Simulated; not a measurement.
# Ca3Os: one candidate of a structure search, part 2 of 2

Aim: relax a trial structure of Ca3Os and see where it ends.

DFT PBE, scalar-relativistic, plane waves, PAW.

## (4) Spin check on a coarse mesh

Contents of input.yaml:

```yaml
crystal:
  lattice:
    - [3.348442131, 0.0, 0.0]
    - [-1.6742210655, 2.8998359485, 0.0]
    - [0.0, 0.0, 11.7018967756]
  atoms:
    - { symbol: Ca, position: [0.6666666667, 0.3333333333, 0.2231746718] }
    - { symbol: Ca, position: [0.6666666667, 0.3333333333, 0.7768253282] }
    - { symbol: Ca, position: [0.0, 0.0, 0.5] }
    - { symbol: Os, position: [0.6666666667, 0.3333333333, 0.0], spin: 1.0 }
basis:
  ecutwfc: 420
kpoints:
  mp_grid: { grid: [6, 6, 2] }
hamiltonian:
  xc: pbe
scf:
  occupations: { method: gaussian, width: 0.1 }
  lower_state_search: "off"
output:
  forces: true
  stress: true
  eigenvalues: true
  populations: true
magnetization:
  spin_polarized: true
```

On the command line:

```bash
dft run input.yaml --threads 1 --pin off --max-ram 2560MiB --backend cpu --events-out ev --progress --plain --runs-dir out
```

Output, cut to the lines that bear on the results:

```text
[...]
SCF converged after 48 iterations
Stability not told: the lowest value that the SCF's own minimisation read on its close, 7.0e-2 (residual 1.4e-6), is positive but too near zero to vouch for directions that it does not look along: no lower mode is shown, and none is ruled out
Magnetization: 0.0000 μB (23.0000 up, 23.0000 down)
Absolute magnetization: 0.0001 μB (∫|ρ↑−ρ↓|, with the PAW one-centre terms)
Spin contamination: 0.0000 ħ² per cell (⟨S²⟩ above its minimum at these occupations)
Per-site moments (μB) at R_I (Å): [(-4.698512199484052e-7, 1.0772713760869532), (-4.6985122029253386e-7, 1.0772713760869528), (3.4167350882091726e-7, 1.3812323790260443), (3.538195968340873e-5, 1.0772713760869528)]
Free energy (F): -16831.053731 eV
[...]
E sigma→0 (E₀):  -16831.044171 eV
Entropy (-TS):   -0.019119 eV (-4.780 meV/atom)
Fermi energy:    8.570559 eV
[...]
--- Forces (eV/Å), atoms counted from 1 ---
  atom   1  Ca    -0.00000000    -0.00000000    -0.01515296
  atom   2  Ca     0.00000000    -0.00000000     0.01515296
  atom   3  Ca     0.00000000     0.00000000     0.00000000
  atom   4  Os    -0.00000000     0.00000000     0.00000000
[...]
--- Stress (GPa, compression-positive) ---
        0.007637       0.000000       0.000000
        0.000000       0.007637       0.000000
        0.000000       0.000000       0.286262
  P = ⅓ Tr σ = 0.1005 GPa (1.005 kbar)
--- Band table (eV; the first three rows and the last of 28) ---
[...]
--- Löwdin populations: 4 sites ---
  site symbol       q [e]    m [muB]
     0     Ca      9.1261    -0.0000
     1     Ca      9.1261    -0.0000
     2     Ca      9.3692    -0.0000
     3     Os     16.6269     0.0000
  spilling = 0.038077 (of n_electrons = 46.000000)
```

Run time: 70 s. Hardware: 1 thread of AMD EPYC 7B13 (Zen 3), shared host; peak memory 0.51 GiB.

Site by site:

```csv
atom,Löwdin electrons
Ca1,9.13
Ca2,9.13
Ca3,9.37
Os4,16.63
```

The Löwdin counts miss 1.75 of the 46 electrons, which the atomic orbitals do not span, so they are no charges.

The same cell is solved with trial moments on Os. The largest site moment that stays is 0.00 μB and the cell's total 0.00 μB. The workflow keeps spin only above 0.25 μB on a site, so the next run goes without spin.

## (5) Full relaxation

The end of the coarse run is made exact in the group found at a tolerance of 0.06 Å and reduced to its primitive cell.

Contents of input.yaml:

```yaml
crystal:
  lattice:
    - [3.348442131, 0.0, 0.0]
    - [-1.6742210655, 2.8998359485, 0.0]
    - [0.0, 0.0, 11.7018967756]
  atoms:
    - { symbol: Ca, position: [0.6666666667, 0.3333333333, 0.2231746718] }
    - { symbol: Ca, position: [0.6666666667, 0.3333333333, 0.7768253282] }
    - { symbol: Ca, position: [0.0, 0.0, 0.5] }
    - { symbol: Os, position: [0.6666666667, 0.3333333333, 0.0] }
basis:
  ecutwfc: 420
kpoints:
  mp_grid: { grid: [18, 18, 4] }
hamiltonian:
  xc: pbe
scf:
  occupations: { method: gaussian, width: 0.1 }
output:
  forces: true
  stress: true
  eigenvalues: true
  write_density: true
  write_potential: true
  elf: true
  volumetric_format: npy
relax:
  adjacent_minimum: "off"
  f_tol: 0.01
  max_steps: 80
  cell: { stress_tol: 0.05 }
```

On the command line:

```bash
dft run input.yaml --threads 1 --pin off --max-ram 2560MiB --backend cpu --events-out ev --progress --plain --runs-dir out
```

Output, cut to the lines that bear on the results:

```text
Warning: RAYON_NUM_THREADS=1 ignored (pool sized by the plan → 1); use --threads N
[...]
[... 4 set-up lines as earlier in the session ...]
[...]
Crystal: 4 atoms, lattice volume = 113.625 Å³
Basis set: ecut = 420 eV, 2271 PW (Γ), exchange–correlation on 48×48×160 points (8 copies of the dense FFT grid, shifted against one another)
Bands: 28, of which v1, the nominal top of the filled ones, is band 23 counted from 1 (22 counted from 0)
[... 1 set-up line as earlier in the session ...]
Space group: P-6m2 (ITA 187), of the structure as read, at distance tolerance 4.8e-5 Å
k-points: 111 of 1296 (time reversal used)
[...]
--- Stress (GPa, compression-positive) ---
       -0.018732      -0.000000       0.000000
       -0.000000      -0.018732      -0.000000
        0.000000      -0.000000      -0.032912
  P = ⅓ Tr σ = -0.0235 GPa (-0.235 kbar)
--- Band table (eV; the first three rows and the last of 111) ---
[...]
--- Relaxed structure (3 steps of the walk, 3 accepted, 1 SCFs on fresh bases) ---
  F+E_penalty+E_count = -16830.99526272 eV   max|allowed force component| = 3.547e-3 eV/Å   (the final SCF, on the basis selected at the relaxed cell)
  cell:  # Å, volume = 114.9652 Å³
    - [3.357517633484832, -2.8404327144945285e-33, 0.0]
    - [-1.678758816742416, 2.907695564252074, 0.0]
    - [0.0, 0.0, 11.77603955220087]
  atoms:
    - { symbol: Ca, position: [0.6666666666666665, 0.3333333333333333, 0.2206447881151566] }
    - { symbol: Ca, position: [0.6666666666666665, 0.3333333333333333, 0.7793552118848436] }
    - { symbol: Ca, position: [-4.1633363423443364e-17, 7.402520195234428e-35, 0.5] }
    - { symbol: Os, position: [0.6666666666666665, 0.3333333333333333, 7.412146548728471e-20] }
```

It took 1.7 min on 1 thread of AMD EPYC 7B13 (Zen 3), shared host; peak memory 0.61 GiB.

Step by step:

| step | E - E(step 1) (eV/cell) | largest force component (eV/Å) | pressure (GPa) | volume (Å³) |
| --- | --- | --- | --- | --- |
| 1 | 0.0000 | 0.1122 | 0.15 | 113.62 |
| 2 | -0.0037 | 0.0148 | 0.05 | 114.51 |
| 3 | -0.0038 | 0.0036 | -0.02 | 114.97 |
| 4 | -0.0039 | 0.0035 | -0.02 | 114.97 |

Step 1 is the start. Step 4 repeats the geometry before it on a plane-wave basis chosen anew for that cell, so its energy need not be comparable with the rows above.

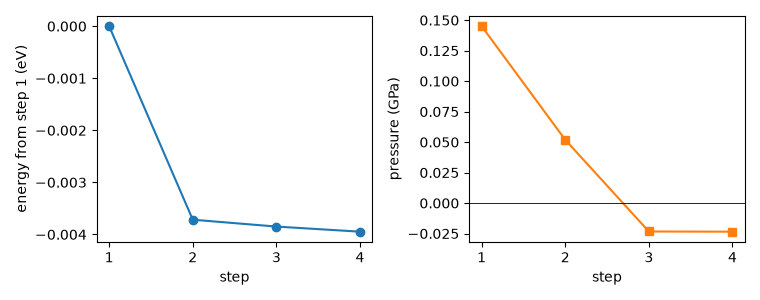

Energy and pressure along the relaxation.

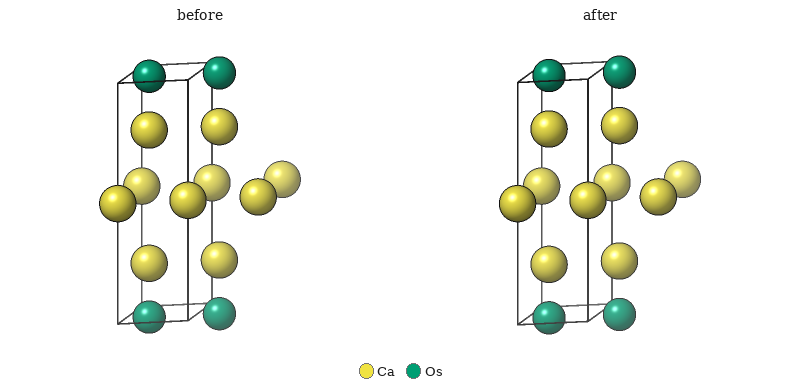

Before and after, at one scale.

|  | before | after | change |
| --- | --- | --- | --- |
| a (Å) | 3.348 | 3.358 | +0.3 % |
| b (Å) | 3.348 | 3.358 | +0.3 % |
| c (Å) | 11.702 | 11.776 | +0.6 % |
| volume (Å³/atom) | 28.41 | 28.74 | +1.2 % |
| shortest distance (Å) | 2.612 | 2.598 | -0.5 % |
| space group (0.01 Å) | P-6m2 | P-6m2 | same |

The run keeps the 12 symmetry operations of the start, so it could not have lowered the symmetry.

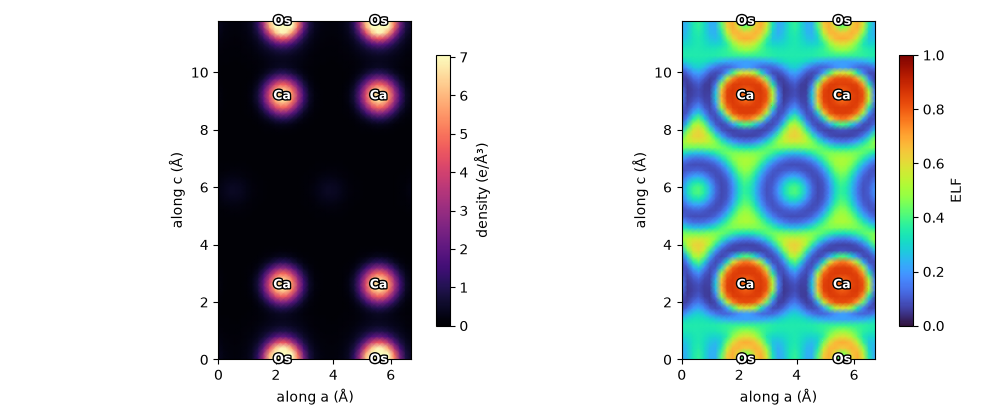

Density (left) and ELF (right) in a lattice plane of the grid's cell (edges 3.36 and 11.78 Å, at 0.333 of the third edge), which holds Ca and Os. Only atoms in the plane are labelled; the density scale stops at 7.05 e/Å³. Both are smooth fields of the valence electrons: close to the nuclei they are not physical.

Outside the cores ELF peaks at 0.76 between the atoms, 2.3 Å from Ca.

## (6) Variant: ecutwfc 58.8 Ry

Contents of input.yaml:

```yaml
crystal:
  lattice:
    - [3.3575176335, 0.0, 0.0]
    - [-1.6787588167, 2.9076955643, 0.0]
    - [0.0, 0.0, 11.7760395522]
  atoms:
    - { symbol: Ca, position: [0.6666666667, 0.3333333333, 0.2206447881] }
    - { symbol: Ca, position: [0.6666666667, 0.3333333333, 0.7793552119] }
    - { symbol: Ca, position: [0.0, 0.0, 0.5] }
    - { symbol: Os, position: [0.6666666667, 0.3333333333, 0.0] }
basis:
  ecutwfc: "58.8 Ry"
kpoints:
  mp_grid: { grid: [18, 18, 4] }
hamiltonian:
  xc: pbe
scf:
  occupations: { method: gaussian, width: 0.1 }
output:
  forces: true
  eigenvalues: true
  stress: true
```

On the command line:

```bash
dft run input.yaml --threads 1 --pin off --max-ram 2560MiB --backend cpu --events-out ev --progress --plain --runs-dir out
```

Output, cut to the lines that bear on the results:

```text
Warning: RAYON_NUM_THREADS=1 ignored (pool sized by the plan → 1); use --threads N
[...]
[... 4 set-up lines as earlier in the session ...]
[...]
Crystal: 4 atoms, lattice volume = 114.965 Å³
Basis set: ecut = 800.0147556320471 eV, 5905 PW (Γ), exchange–correlation on 64×64×240 points (8 copies of the dense FFT grid, shifted against one another)
Bands: 28, of which v1, the nominal top of the filled ones, is band 23 counted from 1 (22 counted from 0)
[... 1 set-up line as earlier in the session ...]
Space group: P-6m2 (ITA 187), of the structure as read, at distance tolerance 4.9e-5 Å
k-points: 111 of 1296 (time reversal used)
[...]
SCF iter   1: F=—  HF=-16831.021484 eV  |F-HF|=—  |Δ(HF+E_count)|=         —  Δρ=6.64e-3  dr2=6.53e-1  ethr=1.77e-3  ⟨swp⟩=7.0  Hψ=14290  notcnv=0
[...]
SCF iter   7: F=-16830.998205 eV  HF=-16830.998205 eV  |F-HF|=2.36e-8  |Δ(HF+E_count)|=   3.43e-9  Δρ=5.76e-6  dr2=5.47e-8  ethr=2.17e-10  ⟨swp⟩=5.3  Hψ=14383  notcnv=0
[...]
SCF converged after 7 iterations
Free energy (F): -16830.998205 eV
[...]
E sigma→0 (E₀):  -16830.985127 eV
Entropy (-TS):   -0.026156 eV (-6.539 meV/atom)
Fermi energy:    8.454402 eV
[...]
--- Forces (eV/Å), atoms counted from 1 ---
  atom   1  Ca     0.00000000     0.00000000    -0.00387272
  atom   2  Ca     0.00000000     0.00000000     0.00387272
  atom   3  Ca    -0.00000000     0.00000000     0.00000000
  atom   4  Os     0.00000000    -0.00000000     0.00000000
[...]
--- Stress (GPa, compression-positive) ---
       -0.018210      -0.000000       0.000000
       -0.000000      -0.018210       0.000000
        0.000000       0.000000      -0.034830
  P = ⅓ Tr σ = -0.0237 GPa (-0.237 kbar)
--- Band table (eV; the first three rows and the last of 111) ---
[...]
```

Wall time 45 s (1 thread of AMD EPYC 7B13 (Zen 3), shared host); peak memory 0.98 GiB.

| run | ending | energy change | pressure (GPa) | gap (eV) | force (eV/Å) | cycles | time |
| --- | --- | --- | --- | --- | --- | --- | --- |
| step 5 | converged | 0 | 0.0 | 0.00 | 0.00 | - | 1.7 min |
| variant | converged | -0.7 meV/atom | 0.0 | 0.00 | 0.00 | 7 | 45 s |

Changing the cutoff moves the energy by -0.7 meV/atom. More plane waves (800.015 against 420 eV) lower the energy, so the reference carries about that much basis error.

## (7) Outcome

The summary covers parts 1 to 2. Changes of volume or cell count from the first structure of part 1.

| quantity | value |
| --- | --- |
| symmetry at the end (tolerance 0.05 Å) | space group P-6m2 (No. 187) |
| conventional cell | a = 3.358 Å, b = 3.358 Å, c = 11.776 Å, α = 90.00°, β = 90.00°, γ = 120.00° |
| volume | 28.74 Å³/atom |
| energy over the elements | +1.04 eV/atom |
| gap on the mesh | none (metal) |

What this shows: The space group P-6m2 (No. 187) is kept, and the volume per atom grows by 34.8 % from the first guess. With a positive formation energy it can't be a ground state. No finished test with a distortion of lower symmetry is shown, so the end may be a saddle point. Spin-orbit coupling is left out for Os. Other magnetic orders were not searched.
